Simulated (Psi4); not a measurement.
**TPSS/def2-SVP (core potential, sweep point 1) run of RbF (SMILES [F][Rb])**

What is the energy change on altering one bond length of RbF at TPSS/def2-SVP (core potential, sweep point 1)? Input form: a Python script.

The results are computed with Psi4 1.11.

## 1. The molecule

RbF has 2 atoms, charge 0, and is taken as a singlet. SMILES: `[F][Rb]`. Geometry: relaxed at PBE0-D4/def2-TZVP.

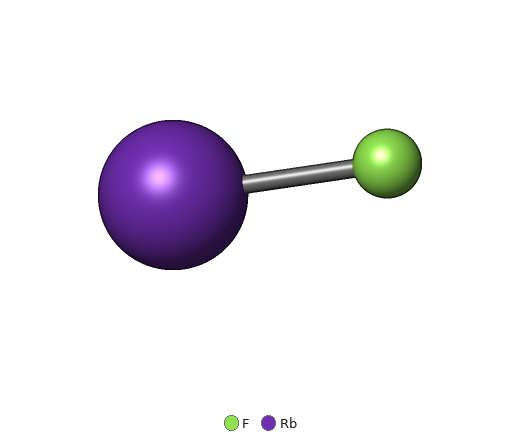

The structure, seen from a chosen angle (fluorine green, rubidium purple).

## 2. The energy at TPSS/def2-SVP (core potential, sweep point 1)

Input file calc.py:

```python
import psi4

psi4.set_memory(1600000000)
psi4.set_num_threads(1)
psi4.core.set_output_file('run.log', False)

molecule = psi4.geometry("""
0 1
F      0.000000     0.000000    -0.070970
Rb     0.000000     0.000000     2.268560
symmetry c1
""")

psi4.set_options({
    'puream': True,
    'scf_type': 'pk',
    'dft_radial_points': 99,
    'dft_spherical_points': 590,
})

result, w = psi4.energy('tpss/def2-SVP', return_wfn=True)
print('E =', round(result, 9))
```

Started as:

```sh
$ python calc.py
```

run.log:

```text
[...]
    !!!  WARNING: ECP capability is in beta. Please check occupations closely.  !!!
[...]
  Running in c1 symmetry.
[...]
  Nuclear repulsion =   18.321352606835564
[...]
  Multiplicity = 1
[...]
  Nalpha       = 9
  Nbeta        = 9
[...]
    Number of basis functions: 38
[...]
   @RKS iter   1:  -123.72255043519816   -5.63753e-01   1.70652e-02 DIIS/ADIIS
[...]
   @RKS iter   9:  -123.89439582289185   -7.09974e-10   1.02390e-07 DIIS
[...]
    Orbital Energies [Eh]
    ---------------------
    Doubly Occupied:
       1A    -24.187790     2A     -1.182442     3A     -0.822302
       4A     -0.578494     5A     -0.578494     6A     -0.560524
       7A     -0.146229     8A     -0.144130     9A     -0.144130
[...]
  @RKS Final Energy:  -123.89439582289185
   => Energetics <=
    Nuclear Repulsion Energy =             18.3213526068355641
    One-Electron Energy =                -217.9467498802833632
    Two-Electron Energy =                  90.0453634157347835
    DFT Exchange-Correlation Energy =     -14.3143619651788523
    Empirical Dispersion Energy =           0.0000000000000000
    VV10 Nonlocal Energy =                  0.0000000000000000
    Total Energy =                       -123.8943958228918518
[...]
 Multipole Moments:
 ------------------------------------------------------------------------------------
     Multipole            Electronic (a.u.)      Nuclear  (a.u.)        Total (a.u.)
 ------------------------------------------------------------------------------------
 L = 1.  Multiply by 2.5417464519 to convert [e a0] to [Debye]
 Dipole X            :          0.0000000            0.0000000            0.0000000
 Dipole Y            :          0.0000000            0.0000000            0.0000000
 Dipole Z            :         28.5016898          -25.2397745            3.2619154
 Magnitude           :                                                    3.2619154
[...]
```

On the terminal:

```text
E = -123.894395823
```

Wall time 8.1 s (1 thread of Intel Xeon at 2.70GHz, shared host); peak memory 0.48 GiB.

## 3. The distorted shape at the same level

Input file job.py:

```python
import psi4

psi4.set_memory(1600000000)
psi4.set_num_threads(1)
psi4.set_output_file('psi4.out', False)

m = psi4.geometry("""
0 1
F      0.000000     0.000000    -0.538840
Rb     0.000000     0.000000     2.268560
symmetry c1
""")

psi4.set_options(dict(basis='def2-SVP', puream=True, scf_type='pk', dft_radial_points=99, dft_spherical_points=590))

e_tot = psi4.energy('tpss')
print(f'tpss energy: {e_tot:.10f} Eh')
for k, v in sorted(psi4.core.scalar_variables().items()):
    print(f'{k:45s} {v:18.10f}')
```

Started as:

```sh
$ python job.py
```

psi4.out:

```text
[...]
    !!!  WARNING: ECP capability is in beta. Please check occupations closely.  !!!
[...]
  Running in c1 symmetry.
[...]
  Nuclear repulsion =   15.267989621810221
[...]
  Multiplicity = 1
[...]
  Nalpha       = 9
  Nbeta        = 9
[...]
    Number of basis functions: 38
[...]
   @RKS iter   1:  -123.69698322139638   -5.73278e-01   1.71624e-02 DIIS/ADIIS
[...]
   @RKS iter  10:  -123.87463255851598   -7.69759e-10   1.62036e-07 DIIS
[...]
    Orbital Energies [Eh]
    ---------------------
    Doubly Occupied:
       1A    -24.174811     2A     -1.214591     3A     -0.795892
       4A     -0.608461     5A     -0.608461     6A     -0.596879
       7A     -0.130629     8A     -0.120199     9A     -0.120199
[...]
  @RKS Final Energy:  -123.87463255851598
   => Energetics <=
    Nuclear Repulsion Energy =             15.2679896218102211
    One-Electron Energy =                -211.7731167497229592
    Two-Electron Energy =                  86.9048742868452280
    DFT Exchange-Correlation Energy =     -14.2743797174484648
    Empirical Dispersion Energy =           0.0000000000000000
    VV10 Nonlocal Energy =                  0.0000000000000000
    Total Energy =                       -123.8746325585159838
[...]
 Multipole Moments:
 ------------------------------------------------------------------------------------
     Multipole            Electronic (a.u.)      Nuclear  (a.u.)        Total (a.u.)
 ------------------------------------------------------------------------------------
 L = 1.  Multiply by 2.5417464519 to convert [e a0] to [Debye]
 Dipole X            :          0.0000000            0.0000000            0.0000000
 Dipole Y            :         -0.0000000            0.0000000           -0.0000000
 Dipole Z            :         34.2578582          -30.2873410            3.9705172
 Magnitude           :                                                    3.9705172
[...]
```

On the terminal:

```text
tpss energy: -123.8746325585 Eh
CURRENT ENERGY                                   -123.8746325585
CURRENT REFERENCE ENERGY                         -123.8746325585
DD SOLVATION ENERGY                                 0.0000000000
DFT FUNCTIONAL TOTAL ENERGY                      -123.8746325585
DFT TOTAL ENERGY                                 -123.8746325585
DFT VV10 ENERGY                                     0.0000000000
DFT XC ENERGY                                     -14.2743797174
GRID ELECTRONS ALPHA                                8.9999954182
GRID ELECTRONS BETA                                 8.9999954182
GRID ELECTRONS TOTAL                               17.9999908363
NUCLEAR REPULSION ENERGY                           15.2679896218
ONE-ELECTRON ENERGY                              -211.7731167497
PCM POLARIZATION ENERGY                             0.0000000000
PE ENERGY                                           0.0000000000
SCF ITERATION ENERGY                             -123.8746325585
SCF ITERATIONS                                     10.0000000000
SCF TOTAL ENERGY                                 -123.8746325585
TWO-ELECTRON ENERGY                                86.9048742868
XC GRID RADIAL POINTS                              99.0000000000
XC GRID SPHERICAL POINTS                          590.0000000000
XC GRID TOTAL POINTS                           111523.0000000000
```

Run time: 9.6 s. Hardware: 1 thread of Intel Xeon at 2.70GHz, shared host; peak memory 0.47 GiB.

## 4. What came out

Level: TPSS/def2-SVP (core potential, sweep point 1).

| quantity | value |
| --- | --- |
| first shape: total energy | -123.89440 Eh |
| first shape: dipole moment | 8.29 D |
| first shape: HOMO energy | -3.92 eV |
| first shape: LUMO energy | -1.53 eV |
| first shape: HOMO–LUMO gap | 2.39 eV |
| distorted shape: total energy | -123.87463 Eh |
| distorted shape: dipole moment | 10.09 D |
| distorted shape: HOMO energy | -3.27 eV |
| distorted shape: LUMO energy | -1.87 eV |
| distorted shape: HOMO–LUMO gap | 1.40 eV |
| energy change with the F1–Rb2 bond stretched from 2.340 to 2.807 Å | 0.538 eV |

**Reading.** With the F1–Rb2 bond stretched from 2.340 to 2.807 Å the energy rises by 0.54 eV (51.9 kJ/mol). The first shape isn't relaxed at this level, so the change isn't measured from a minimum.
